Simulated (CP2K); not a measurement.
# PW92/QZV3P-GTH (core potential, ngrids 4) run of C3HP (SMILES C#CC#P)

What is the energy difference between two shapes of C3HP at PW92/QZV3P-GTH (core potential, ngrids 4)? 

Program for the calculation: CP2K 2026.2.

3 further runs of the same task are left out: 3 set aside as unsound or not needed.

## Step 1: Starting point

C3HP has 5 atoms, charge 0, and is taken as a singlet. SMILES: `C#CC#P`. Geometry: relaxed at GFN2-xTB.

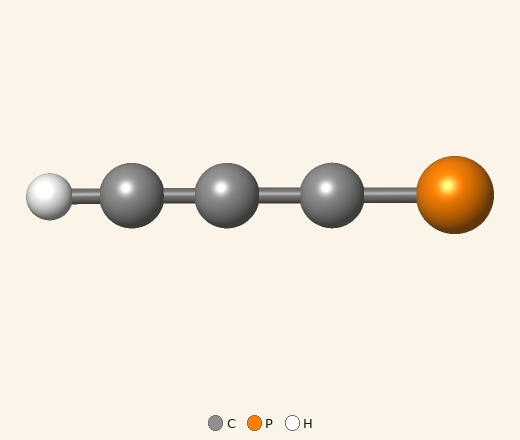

The structure, seen from a chosen angle (carbon grey, phosphorus orange, hydrogen white).

## Step 2: Energy and one-electron properties at PW92/QZV3P-GTH (core potential, ngrids 4)

Input file qs.inp:

```
&FORCE_EVAL
  METHOD QS
  &DFT
    BASIS_SET_FILE_NAME GTH_BASIS_SETS
    POTENTIAL_FILE_NAME GTH_POTENTIALS
    ! Quickstep
    &QS
      METHOD GPW
      EPS_DEFAULT 1.0E-10
    &END QS
    ! plane-wave cutoff in Ry
    &MGRID
      CUTOFF 280
      REL_CUTOFF 50
      NGRIDS 4
    &END MGRID
    &POISSON
      PERIODIC NONE
      POISSON_SOLVER MULTIPOLE
    &END POISSON
    ! SCF settings
    &SCF
      SCF_GUESS ATOMIC
      EPS_SCF 5.0E-07
      MAX_SCF 100
      ADDED_MOS 3
      &DIAGONALIZATION
        ALGORITHM STANDARD
      &END DIAGONALIZATION
      &MIXING
        METHOD PULAY_MIXING
        ALPHA 0.3
        NBUFFER 4
      &END MIXING
    &END SCF
    ! exchange and correlation
    &XC
      &XC_FUNCTIONAL
        &LDA_X
        &END LDA_X
        &LDA_C_PW
        &END LDA_C_PW
      &END XC_FUNCTIONAL
    &END XC
    &PRINT
      &MOMENTS
        PERIODIC F
        REFERENCE COM
        MAX_MOMENT 2
      &END MOMENTS
      &MO ON
        ENERGIES T
        OCCUPATION_NUMBERS T
        NDIGITS 6
        &EACH
          QS_SCF 0
        &END EACH
        ADD_LAST NUMERIC
      &END MO
      &HIRSHFELD OFF
      &END HIRSHFELD
      &VORONOI ON
        FILENAME =voronoi.txt
      &END VORONOI
      &E_DENSITY_CUBE
        STRIDE 2 2 2
      &END E_DENSITY_CUBE
      &ELF_CUBE
        STRIDE 2 2 2
      &END ELF_CUBE
      &V_HARTREE_CUBE
        STRIDE 2 2 2
      &END V_HARTREE_CUBE
      &OVERLAP_CONDITION ON
      &END OVERLAP_CONDITION
    &END PRINT
  &END DFT
  ! atoms, cell and kinds
  &SUBSYS
    ! box in angstrom
    &CELL
      ABC 7.7 11.1 10
      PERIODIC NONE
    &END CELL
    &COORD
      C      0.178030     1.096660    -0.795450
      C      0.021240     0.124130    -0.089430
      C     -0.154790    -0.948700     0.693800
      P     -0.355060    -2.201220     1.610070
      H      0.310590     1.929140    -1.418980
    &END COORD
    &TOPOLOGY
      &CENTER_COORDINATES
      &END CENTER_COORDINATES
    &END TOPOLOGY
    &KIND C
      BASIS_SET QZV3P-GTH-q4
      POTENTIAL GTH-PADE-q4
    &END KIND
    &KIND P
      BASIS_SET QZV3P-GTH-q5
      POTENTIAL GTH-PADE-q5
    &END KIND
    &KIND H
      BASIS_SET QZV3P-GTH-q1
      POTENTIAL GTH-PADE-q1
    &END KIND
  &END SUBSYS
  ! extra output
  &PRINT
    &FORCES ON
    &END FORCES
  &END PRINT
&END FORCE_EVAL

&GLOBAL
  PROJECT qs
  RUN_TYPE ENERGY_FORCE
  PRINT_LEVEL MEDIUM
&END GLOBAL
```

Launch:

```
$ OMP_NUM_THREADS=1 cp2k.psmp -i qs.inp > qs.out 2>&1
```

Standard output:

```text
CP2K| version string:                                       CP2K version 2026.2
[...]
 GLOBAL| Method name                                                        CP2K
[...]
 GLOBAL| Run type                                                   ENERGY_FORCE
[...]
 DFT| Spin restricted Kohn-Sham (RKS) calculation                            RKS
 DFT| Multiplicity                                                             1
[...]
 DFT| Charge                                                                   0
[...]
 FUNCTIONAL| LDA_X:
[...]
 FUNCTIONAL| LDA_C_PW:
[...]
 QS| Method:                                                                 GPW
[...]
 QS| Density cutoff [a.u.]:                                                140.0
[...]
 QS| Relative density cutoff [a.u.]:                                        25.0
[...]
                             - Atoms:                                          5
[...]
                             - Spherical basis functions:                    137
[...]
 Number of electrons:                                                         18
[...]
     1 NoMix/Diag. 0.30E+00    1.0     9.34184497       -23.7029750746 -2.37E+01
[...]
    40 Pulay/Diag. 0.30E+00    0.7     0.00000011       -24.1280613433 -1.58E-07
  *** SCF run converged in    40 steps ***
[...]
  Overlap energy of the core charge distribution:               0.00002814874371
  Self energy of the core charge distribution:                -56.62832943779106
  Core Hamiltonian energy:                                     16.05995281499311
  Hartree energy:                                              23.36647018180323
  Exchange-correlation energy:                                 -6.92618305103691
  Total energy:                                               -24.12806134328791
[...]
                     Mulliken Population Analysis
 #  Atom  Element  Kind  Atomic population                           Net charge
       1     C        1          4.516870                             -0.516870
       2     C        1          3.569081                              0.430919
       3     C        1          4.860655                             -0.860655
       4     P        2          4.332325                              0.667675
       5     H        3          0.721069                              0.278931
 # Total charge                             18.000000                  0.000000
[...]
  Dipole moment [Debye]
    X=  0.1216371E+00 Y=  0.7676158E+00 Z= -0.5683570E+00  Total=      0.9628392
  Quadrupole moment [Debye*Angstrom]
[...]
 ENERGY| Total FORCE_EVAL ( QS ) energy [hartree]            -24.128061327279394
 FORCES| Atomic forces [hartree/bohr]
 FORCES|   Atom     x               y               z               |f|
 FORCES|      1 -1.78311231E-03 -1.10850520E-02  7.58481077E-03   1.35494362E-02
 FORCES|      2 -8.76579733E-04 -3.70885121E-03  3.02776431E-03   4.86737363E-03
 FORCES|      3 -1.57513867E-03 -1.18340941E-02  8.68882022E-03   1.47655830E-02
 FORCES|      4  1.70421265E-03  1.12113223E-02 -8.23708991E-03   1.40159815E-02
 FORCES|      5  2.52414334E-03  1.53777429E-02 -1.11361933E-02   1.91536179E-02
 FORCES| Sum    -6.47471725E-06 -3.89321404E-05 -7.18878953E-05
 FORCES| Total atomic force                                       8.20091642E-05
[...]
```

It took 48 s on 1 thread of AMD EPYC 7R43 (Zen 3), shared host; peak memory 0.69 GiB.

Atomic charges (e):

| atom | Mulliken |
| --- | --- |
| C1 | -0.517 |
| C2 | +0.431 |
| C3 | -0.861 |
| P4 | +0.668 |
| H5 | +0.279 |

## Step 3: The distorted shape

Input file mol.inp:

```
&FORCE_EVAL
  METHOD Quickstep
  &DFT
    BASIS_SET_FILE_NAME GTH_BASIS_SETS
    POTENTIAL_FILE_NAME GTH_POTENTIALS
    CHARGE 0
    MULTIPLICITY 1
    &QS
      METHOD GPW
      EPS_DEFAULT 1.0E-10
    &END QS
    &MGRID
      CUTOFF 280
      REL_CUTOFF 50
      NGRIDS 4
    &END MGRID
    &POISSON
      PERIODIC NONE
      POISSON_SOLVER MULTIPOLE
    &END POISSON
    &SCF
      SCF_GUESS ATOMIC
      EPS_SCF 5.0E-07
      MAX_SCF 100
      ADDED_MOS 3
      &DIAGONALIZATION
        ALGORITHM STANDARD
      &END DIAGONALIZATION
      &MIXING
        METHOD PULAY_MIXING
        ALPHA 0.3
        NBUFFER 4
      &END MIXING
    &END SCF
    &XC
      &XC_FUNCTIONAL
        &LDA_X
        &END LDA_X
        &LDA_C_PW
        &END LDA_C_PW
      &END XC_FUNCTIONAL
    &END XC
    &PRINT
      &MOMENTS
        PERIODIC F
        REFERENCE COM
        MAX_MOMENT 2
      &END MOMENTS
      &MO ON
        ENERGIES T
        OCCUPATION_NUMBERS T
        NDIGITS 6
        &EACH
          QS_SCF 0
        &END EACH
        ADD_LAST NUMERIC
      &END MO
      &HIRSHFELD OFF
      &END HIRSHFELD
      &VORONOI ON
        FILENAME =voronoi.txt
      &END VORONOI
      &E_DENSITY_CUBE
        STRIDE 2 2 2
      &END E_DENSITY_CUBE
      &ELF_CUBE
        STRIDE 2 2 2
      &END ELF_CUBE
      &V_HARTREE_CUBE
        STRIDE 2 2 2
      &END V_HARTREE_CUBE
      &OVERLAP_CONDITION ON
      &END OVERLAP_CONDITION
    &END PRINT
  &END DFT
  &SUBSYS
    &CELL
      ABC [angstrom] 7.7 11.2 10
      PERIODIC NONE
    &END CELL
    &COORD
      C      0.192347     1.059358    -1.018713
      C      0.111203     0.188001    -0.047242
      C     -0.141536    -0.921664     0.768855
      P     -0.372599    -2.371687     1.557804
      H      0.360773     1.818394    -1.452104
    &END COORD
    &TOPOLOGY
      &CENTER_COORDINATES
      &END CENTER_COORDINATES
    &END TOPOLOGY
    &KIND C
      BASIS_SET QZV3P-GTH-q4
      POTENTIAL GTH-PADE-q4
    &END KIND
    &KIND P
      BASIS_SET QZV3P-GTH-q5
      POTENTIAL GTH-PADE-q5
    &END KIND
    &KIND H
      BASIS_SET QZV3P-GTH-q1
      POTENTIAL GTH-PADE-q1
    &END KIND
  &END SUBSYS
  &PRINT
    &FORCES ON
    &END FORCES
  &END PRINT
&END FORCE_EVAL

&GLOBAL
  PROJECT mol
  RUN_TYPE ENERGY_FORCE
  PRINT_LEVEL MEDIUM
&END GLOBAL
```

Launch:

```
$ OMP_NUM_THREADS=1 cp2k.psmp -i mol.inp -o mol.out
```

Standard output (excerpt; [...] marks lines left out):

```text
CP2K| version string:                                       CP2K version 2026.2
[...]
 GLOBAL| Method name                                                        CP2K
[...]
 GLOBAL| Run type                                                   ENERGY_FORCE
[...]
 DFT| Spin restricted Kohn-Sham (RKS) calculation                            RKS
 DFT| Multiplicity                                                             1
[...]
 DFT| Charge                                                                   0
[...]
 FUNCTIONAL| LDA_X:
[...]
 FUNCTIONAL| LDA_C_PW:
[...]
 QS| Method:                                                                 GPW
[...]
 QS| Density cutoff [a.u.]:                                                140.0
[...]
 QS| Relative density cutoff [a.u.]:                                        25.0
[...]
                             - Atoms:                                          5
[...]
                             - Spherical basis functions:                    137
[...]
 Number of electrons:                                                         18
[...]
     1 NoMix/Diag. 0.30E+00    0.6     1.59394831       -23.6634520341 -2.37E+01
[...]
    41 Pulay/Diag. 0.30E+00    0.7     0.00000009       -24.0649035931 -5.66E-08
  *** SCF run converged in    41 steps ***
[...]
  Overlap energy of the core charge distribution:               0.00007243920502
  Self energy of the core charge distribution:                -56.62832943779106
  Core Hamiltonian energy:                                     15.75007185104396
  Hartree energy:                                              23.64584393741637
  Exchange-correlation energy:                                 -6.83256238295220
  Total energy:                                               -24.06490359307791
[...]
                     Mulliken Population Analysis
 #  Atom  Element  Kind  Atomic population                           Net charge
       1     C        1          4.093363                             -0.093363
       2     C        1          4.361887                             -0.361887
       3     C        1          4.185402                             -0.185402
       4     P        2          4.517048                              0.482952
[...]
  Dipole moment [Debye]
    X=  0.1265462E+00 Y=  0.3513156E+00 Z= -0.3767030E+00  Total=      0.5304166
  Quadrupole moment [Debye*Angstrom]
[...]
 ENERGY| Total FORCE_EVAL ( QS ) energy [hartree]            -24.064903561130595
[...]
```

Wall time 36 s (1 thread of AMD EPYC 7R43 (Zen 3), shared host); peak memory 0.69 GiB.

Atomic charges (e):

| atom | Mulliken |
| --- | --- |
| C1 | -0.093 |
| C2 | -0.362 |
| C3 | -0.185 |
| P4 | +0.483 |
| H5 | +0.158 |

## Step 4: Results

At PW92/QZV3P-GTH (core potential, ngrids 4):

| quantity | value |
| --- | --- |
| first shape: total energy | -24.12806 Eh |
| first shape: dipole moment | 0.96 D |
| first shape: HOMO energy | -6.56 eV |
| first shape: LUMO energy | -3.21 eV |
| first shape: HOMO–LUMO gap | 3.35 eV |
| first shape: largest force on an atom | 0.985 eV/Å |
| distorted shape: total energy | -24.06490 Eh |
| distorted shape: dipole moment | 0.53 D |
| distorted shape: HOMO energy | -6.47 eV |
| distorted shape: LUMO energy | -3.73 eV |
| distorted shape: HOMO–LUMO gap | 2.74 eV |
| distorted shape: largest force on an atom | 18.093 eV/Å |
| energy change with the atoms displaced | 1.719 eV |

What this shows: With the atoms displaced the energy rises by 1.72 eV (166 kJ/mol). The first shape isn't relaxed at this level, so the change isn't measured from a minimum. The largest force (first shape) is 0.98 eV/Å: the shape isn't a stationary point for this species at this level.
